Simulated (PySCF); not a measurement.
A series of calculations on CH4BFO

**1. Relaxation**

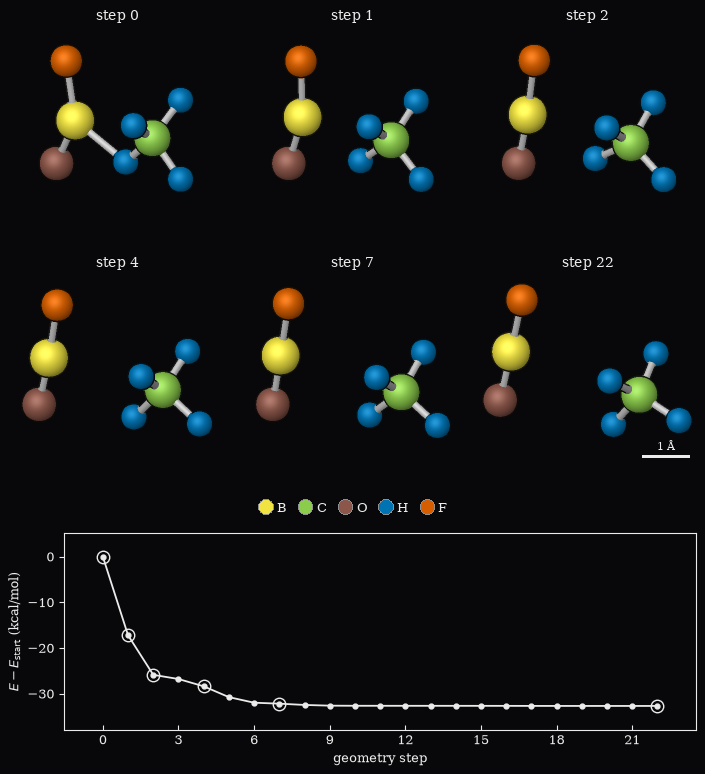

Frames of a relaxation of CH$_{4}$BFO (started from a transition state, displaced along its imaginary mode), marked on the history of the run. Style: ball-and-stick. Shown at a tilt.

Level of theory: RKS PBE0-D4/def2-TZVP, density fitting in PySCF. 

> Describe the path.

The B atom moves most after the best rigid fit: 0.90 Å. Largest moves by element: B 0.90 Å, H 0.78 Å, O 0.67 Å, C 0.46 Å, F 0.41 Å. Some distances before and after: B–H 1.474 → 2.869 Å, B–C 2.005 → 3.345 Å, C–H 0.993 → 1.090 Å, B–F 1.354 → 1.282 Å. Bond angles that change, for instance: O–B–F 146.7° → 179.2°, H–C–H 87.6° → 109.1°, H–C–H 118.3° → 110.0°. The energy falls by 32.7 kcal/mol in 22 geometry steps. From step 0 to 1: the B atom moves most (0.20 Å), energy −17.2 kcal/mol. From step 1 to 2: the B atom moves most (0.26 Å), energy −8.65 kcal/mol. From step 2 to 4: an H atom moves most (0.31 Å), energy −2.51 kcal/mol. From step 4 to 7: C and F atoms move most (0.10 Å), energy −3.80 kcal/mol. From step 7 to 22: an H atom moves most (0.28 Å), energy −0.50 kcal/mol.

```csv
step,"E − E(0), kcal/mol"
0,0.00
1,-17.21
2,-25.86
3,-26.77
4,-28.37
5,-30.73
6,-31.96
7,-32.17
8,-32.44
9,-32.60
10,-32.63
11,-32.63
12,-32.63
13,-32.64
14,-32.64
15,-32.64
16,-32.65
17,-32.66
18,-32.66
19,-32.66
20,-32.66
21,-32.66
22,-32.66
```

**2. Relaxation**

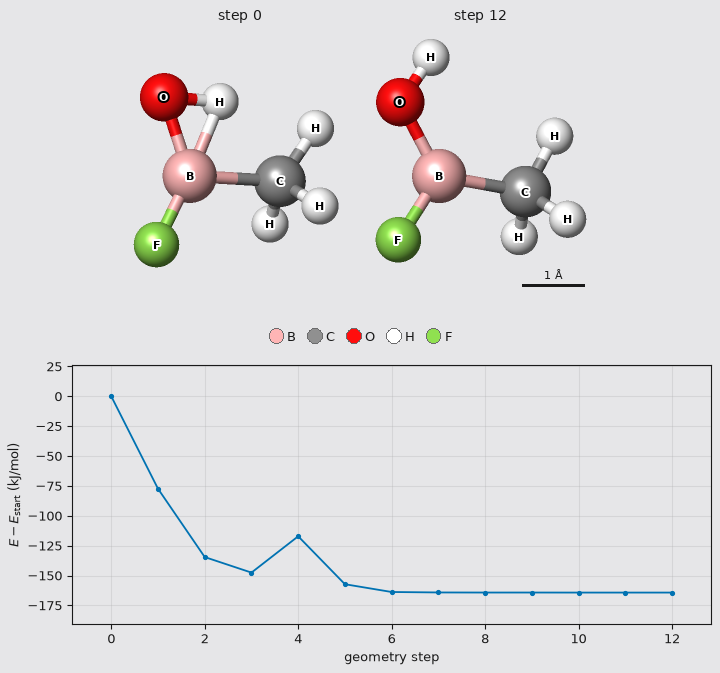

First and last geometry of a relaxation of CH4BFO (started from a transition state, displaced along its imaginary mode), with the history of the run. The picture is a ball-and-stick view, seen at a tilt.

Theory: RKS PBE0-D4/def2-TZVP, density fitting (PySCF). 

Question: Read the history and describe the run.

Answer: It converged. The largest move after the best rigid fit is that of an H atom, 0.86 Å. By element the largest moves are H 0.86 Å, C 0.19 Å, B 0.17 Å, O 0.11 Å, F 0.09 Å. Some distances before and after: C–H 1.633 → 2.680 Å, B–H 1.382 → 1.943 Å, B–C 1.635 → 1.567 Å, H–O 1.013 → 0.959 Å. Bond angles that change, for instance: B–O–H 70.5° → 113.2°, O–B–F 132.7° → 115.0°, C–B–O 108.6° → 126.0°. After 12 geometry steps the energy has fallen by 164.2 kJ/mol.

```json
{"step": "0", "E − E(0), kJ/mol": "0.00"}
{"step": "1", "E − E(0), kJ/mol": "-77.34"}
{"step": "2", "E − E(0), kJ/mol": "-134.51"}
{"step": "3", "E − E(0), kJ/mol": "-147.52"}
{"step": "4", "E − E(0), kJ/mol": "-117.12"}
{"step": "5", "E − E(0), kJ/mol": "-157.23"}
{"step": "6", "E − E(0), kJ/mol": "-163.75"}
{"step": "7", "E − E(0), kJ/mol": "-164.13"}
{"step": "8", "E − E(0), kJ/mol": "-164.20"}
{"step": "9", "E − E(0), kJ/mol": "-164.19"}
{"step": "10", "E − E(0), kJ/mol": "-164.23"}
{"step": "11", "E − E(0), kJ/mol": "-164.23"}
{"step": "12", "E − E(0), kJ/mol": "-164.23"}
```

**3. Reaction**

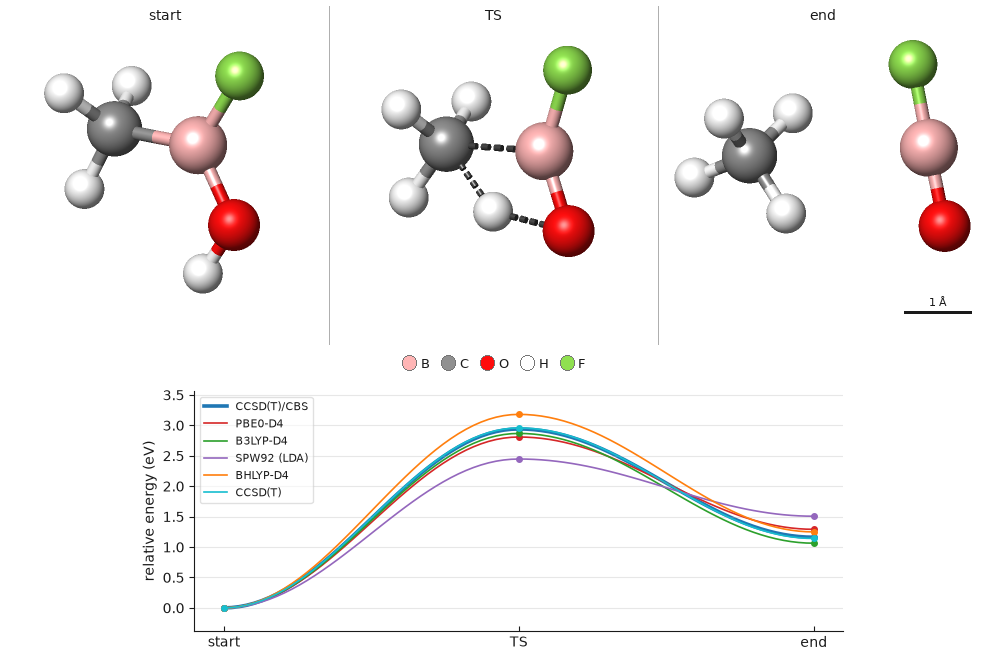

A reaction step of CH4BFO, with its energy diagram. Style: ball-and-stick. Shown from a free direction. Dashed sticks mark bonds that form or break.

Stationary points at PBE0-D4/def2-TZVP, single-point energies with CCSD(T)/CBS, PBE0-D4, B3LYP-D4, SPW92 (LDA), BHLYP-D4, CCSD(T) (def2-TZVPP where no basis is named; PySCF 2.14.0). The energies are electronic, without zero-point or thermal terms, and both ends are the minima reached downhill from the saddle, with any fragments still in contact. CCSD(T)/CBS stands for a frozen-core estimate: MP2 correlation extrapolated from def2-TZVPP and def2-QZVPP, CCSD(T) minus MP2 from the smaller set.

### What happens, and what does it cost?

Counted by bonded pieces, the start holds CH₄BFO and the end holds BOF + CH₄. From the start over the saddle to the end, a bond forms: C–H (2.68 → 1.31 → 1.09 Å). Bonds break: B–C (1.57 → 1.82 → 3.34 Å), H–O (0.96 → 1.42 → 2.92 Å). The saddle has one imaginary mode, 1323i cm⁻¹. With CCSD(T)/CBS the barrier is 2.94 eV from the start and 1.78 eV from the end, and the end lies 1.16 eV above the start.

```tsv
level	barrier from the start (eV)	barrier from the end (eV)	the end less the start (eV)
CCSD(T)/CBS	2.94	1.78	1.16
PBE0-D4	2.81	1.52	1.29
B3LYP-D4	2.87	1.80	1.06
SPW92 (LDA)	2.45	0.94	1.51
BHLYP-D4	3.18	1.93	1.25
CCSD(T)	2.96	1.82	1.14
```

Against CCSD(T)/CBS, CCSD(T) comes closest on the barrier from the start (+0.02 eV) and SPW92 (LDA) misses most (−0.49 eV).

Run times: 20 of the runs behind this (PySCF; inputs of 8 atoms) needed 6.9 s to 4.1 min of wall time each (median 10 s), on 4 threads of Arm Neoverse V2. For example: PBE0-D4/def2-TZVPP (3 runs), 7.8 to 10 s each; B3LYP-D4/def2-TZVPP (3 runs), 8.2 to 11 s each; BHLYP-D4/def2-TZVPP (3 runs), 8.1 to 10 s each; PBE0-D4/def2-TZVP (2 runs), 84 s to 2.4 min each; PBE0-D4/def2-TZVP vibrational analysis (3 runs), 2.5 to 2.6 min each; CCSD(T)/def2-TZVPP (3 runs), 3.8 to 4.1 min each. Each time covers all that its run computed. The hosts were shared with other jobs.
